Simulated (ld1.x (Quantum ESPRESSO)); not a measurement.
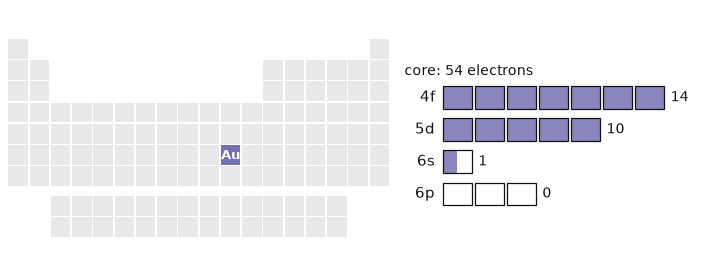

Fig. 1: Left, the place of gold in the periodic table; right, the valence shells of the reference configuration: a box for each of the 2l + 1 orbitals, shaded by the share of the shell that is filled, with the electron count at the right.

Pseudopotential generation, with input and output: Au

Gold (Au, Z = 79), core [Xe], reference valence 4f14 5d10 6s1 6p0, valence charge 25. Level asked for: PAW potential, LDA (PZ), scalar-relativistic, made with ld1.x (Quantum ESPRESSO) 7.5.

## Input
```
 &input
   title='Au', zed=79., rel=1, dft='PZ', iswitch=3,
   config='[Xe] 4f14 5d10 6s1 6p0',
   nld=4, rlderiv=3.80, eminld=-8.0, emaxld=5.0, deld=0.04
 /
 &inputp
   pseudotype=3, lpaw=.true., tm=.true., lloc=-1, rcloc=3.40,
   nlcc=.true., rcore=0.60,
   which_augfun='PSQ', rmatch_augfun_nc=.true.,
   file_pseudopw='Au.UPF', file_wfcaegen='ae.wfc', file_wfcncgen='nc.wfc', file_beta='beta', file_chi='chi', file_wfcusgen='us.wfc'
 /
8
6S  1  0   1.00   0.00  1.70  1.80  0.0
6S  1  0   0.00  -0.10  1.70  1.80  0.0
6P  2  1   0.00   0.00  2.80  3.50  0.0
6P  2  1   0.00   0.70  2.80  3.50  0.0
5D  3  2  10.00   0.00  1.40  1.55  0.0
5D  3  2   0.00   3.60  1.40  1.55  0.0
4F  4  3  14.00   0.00  0.70  0.95  0.0
4F  4  3   0.00  -5.30  0.70  0.95  0.0
 &test
   configts(1)='4f14 5d10 6s1 6p0'
 /
```

Hardware: 1 CPU thread, shared host.

Launched with:
```bash
ld1.x < Au.in > Au.out
```

## Log
```
     Program LD1 v.7.5
     --------------------------- All-electron run ----------------------------

     Au
     scalar relativistic calculation

     atomic number is 79.00
     dft =PZ   lsd =0 sic =0 latt =0  beta=0.20 tr2=1.0E-14
     Exchange-correlation= PZ
                           (   1   1   0   0   0   0   0)
     mesh =1279 r(mesh) = 100.03820 a.u. xmin = -7.00 dx = 0.01250
     1 Ry =  13.60569312 eV, c = 137.03599908

     n l     nl                  e(Ry)          e(Ha)          e(eV)
     1 0     1S 1( 2.00)     -5933.0796     -2966.5398    -80723.6610
     2 0     2S 1( 2.00)     -1046.9172      -523.4586    -14244.0335
     2 1     2P 1( 6.00)      -905.3134      -452.6567    -12317.4162
     3 0     3S 1( 2.00)      -247.0751      -123.5376     -3361.6284
     3 1     3P 1( 6.00)      -206.0142      -103.0071     -2802.9658
     4 0     4S 1( 2.00)       -53.5796       -26.7898      -728.9881
     4 1     4P 1( 6.00)       -40.1131       -20.0566      -545.7669
     3 2     3D 1(10.00)      -162.1082       -81.0541     -2205.5946
     5 0     5S 1( 2.00)        -7.9952        -3.9976      -108.7801
     5 1     5P 1( 6.00)        -4.4144        -2.2072       -60.0614
     4 2     4D 1(10.00)       -23.9517       -11.9758      -325.8790
     4 3     4F 1(14.00)        -5.9970        -2.9985       -81.5932
     5 2     5D 1(10.00)        -0.5231        -0.2615        -7.1170
     6 0     6S 1( 1.00)        -0.4476        -0.2238        -6.0902
     6 1     6P 1( 0.00)        -0.0652        -0.0326        -0.8866

     final scf error:  8.5E-15 reached in  42 iterations

     Etot =  -38002.740594 Ry,  -19001.370297 Ha, -517053.626353 eV

     Ekin =   42520.902916 Ry,   21260.451458 Ha,  578526.356382 eV
     Encl =  -94590.593079 Ry,  -47295.296540 Ha,-1286970.581760 eV
     Eh   =   14770.572661 Ry,    7385.286330 Ha,  200963.878873 eV
     Exc  =    -703.623091 Ry,    -351.811545 Ha,   -9573.279848 eV

     normalization and overlap integrals

     s(1S/1S) =  1.000000  <r> =   0.0169  <r2> =    0.0004  r(max) =   0.0104
     s(2S/2S) =  1.000000  <r> =   0.0712  <r2> =    0.0060  r(max) =   0.0604
     s(2P/2P) =  1.000000  <r> =   0.0643  <r2> =    0.0050  r(max) =   0.0501
     s(3S/3S) =  1.000000  <r> =   0.1840  <r2> =    0.0387  r(max) =   0.1704
     s(3P/3P) =  1.000000  <r> =   0.1852  <r2> =    0.0398  r(max) =   0.1683
     s(4S/4S) =  1.000000  <r> =   0.4073  <r2> =    0.1872  r(max) =   0.3841
     s(4P/4P) =  1.000000  <r> =   0.4339  <r2> =    0.2140  r(max) =   0.4038
     s(3D/3D) =  1.000000  <r> =   0.1677  <r2> =    0.0329  r(max) =   0.1378
     s(5S/5S) =  1.000000  <r> =   0.9257  <r2> =    0.9621  r(max) =   0.8441
     s(5P/5P) =  1.000000  <r> =   1.0720  <r2> =    1.3018  r(max) =   0.9565
     s(4D/4D) =  1.000000  <r> =   0.4586  <r2> =    0.2431  r(max) =   0.4088
     s(4F/4F) =  1.000000  <r> =   0.4987  <r2> =    0.3016  r(max) =   0.3746
     s(5D/5D) =  1.000000  <r> =   1.6216  <r2> =    3.1921  r(max) =   1.2129
     s(6S/6S) =  1.000000  <r> =   2.8367  <r2> =    9.2716  r(max) =   2.3234
     s(6P/6P) =  1.000000  <r> =   4.7661  <r2> =   27.5522  r(max) =   3.5098

     ------------------------ End of All-electron run ------------------------

     --------------------- Generating PAW atomic setup --------------------

      Generating local potential from pseudized AE potential:
      Matching radius rcloc =   3.4000

      Local pseudo, rcloc= 3.423 Estimated cut-off energy=     2.12 Ry

      Computing core charge for nlcc:

       r > 0.60 : true rho core
       r < 0.60 : rho core = a sin(br)/r    a=  72.59  b=   4.22

      Integrated core pseudo-charge :  20.96
      Wfc-us  6S rcutus= 1.787  Estimated cut-off energy=    37.00 Ry
      Wfc-us  6S rcutus= 1.787  Estimated cut-off energy=    37.31 Ry
      Wfc-us  6P rcutus= 3.510  Estimated cut-off energy=     6.07 Ry
      Wfc-us  6P rcutus= 3.510  Estimated cut-off energy=     8.25 Ry
      Wfc-us  5D rcutus= 1.538  Estimated cut-off energy=    48.20 Ry
      Wfc-us  5D rcutus= 1.538  Estimated cut-off energy=    71.17 Ry
      Wfc-us  4F rcutus= 0.957  Estimated cut-off energy=   178.46 Ry
      Wfc-us  4F rcutus= 0.957  Estimated cut-off energy=   196.86 Ry

 %%%%%%%%%%%%%%%%%%%%%%%%%%%%%%%%%%%%%%%%%%%%%%%%%%%%%%%%%%%%%%%%%%%%%%%%%%%%%%
     Error in routine compute_chi (1):
     phi_in too large before r_c
 %%%%%%%%%%%%%%%%%%%%%%%%%%%%%%%%%%%%%%%%%%%%%%%%%%%%%%%%%%%%%%%%%%%%%%%%%%%%%%

     stopping ...
```

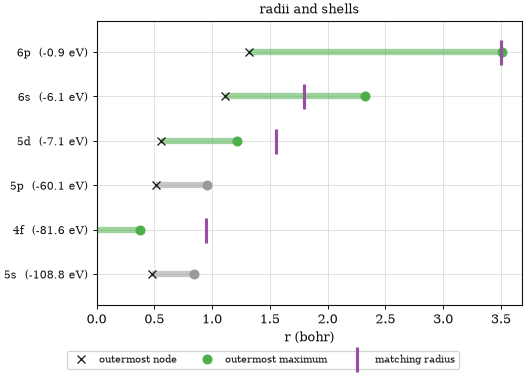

Fig. 2: Outer shells of the all-electron reference atom: each bar runs from the outermost node (or the nucleus) to the outermost maximum of u(r); the tick is the radius chosen for the pseudo-wave. Shells without a tick have no pseudo-wave of their own. Levels, nodes and maxima are from ld1.x, scalar-relativistic.

- Radii against the shells: 4f: 0.95 bohr, outside the maximum; 5d: 1.55 bohr, outside the maximum; 6s: 1.80 bohr, between node and maximum; 6p: 3.50 bohr, between node and maximum.

## Outcome

```
quantity                value
 outcome  ended with an error
```

## What went wrong

The generator stopped with the message “compute_chi: phi_in too large before r_c”. In words: the pseudo-wave handed to the routine for χ is out of range inside the radius.

Run time: the run behind this lasted 0.21 s of wall time on one thread (processor not recorded).
